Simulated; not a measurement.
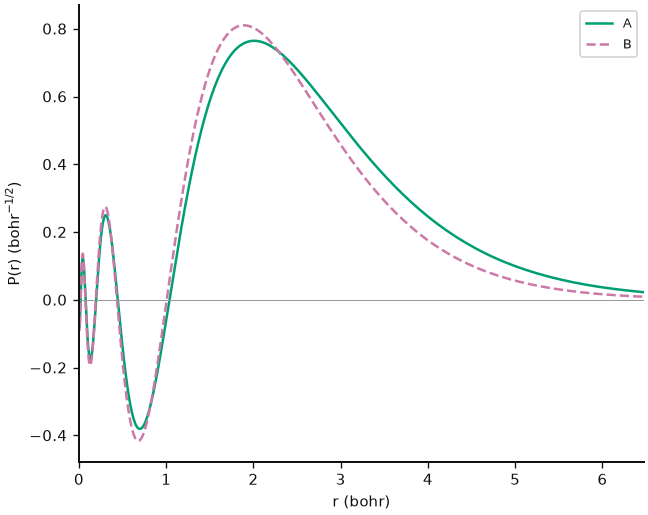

Two nuclei with the same 80 electrons, [Xe] 4f14 5d10 6s2, were computed: Pb²⁺; Tl⁺. Computed with the in-house radial solver: scalar-relativistic Kohn-Sham, LB94 model potential, spin-unpolarised, spherical densities, finite nucleus.

The plot shows P(r) = r R(r) of the 6s orbital in both runs (large components where relativistic).

### Assign A and B.

A is Tl⁺ (⟨r⟩ = 2.31 bohr, eigenvalue −22.6 eV); B is Pb²⁺ (⟨r⟩ = 2.12 bohr, eigenvalue −34.6 eV). The larger nuclear charge pulls the orbital in.

Cost: of two timed runs behind this, the shorter needed 4.5 s of wall time and the longer 4.8 s, on one thread (processor not recorded).
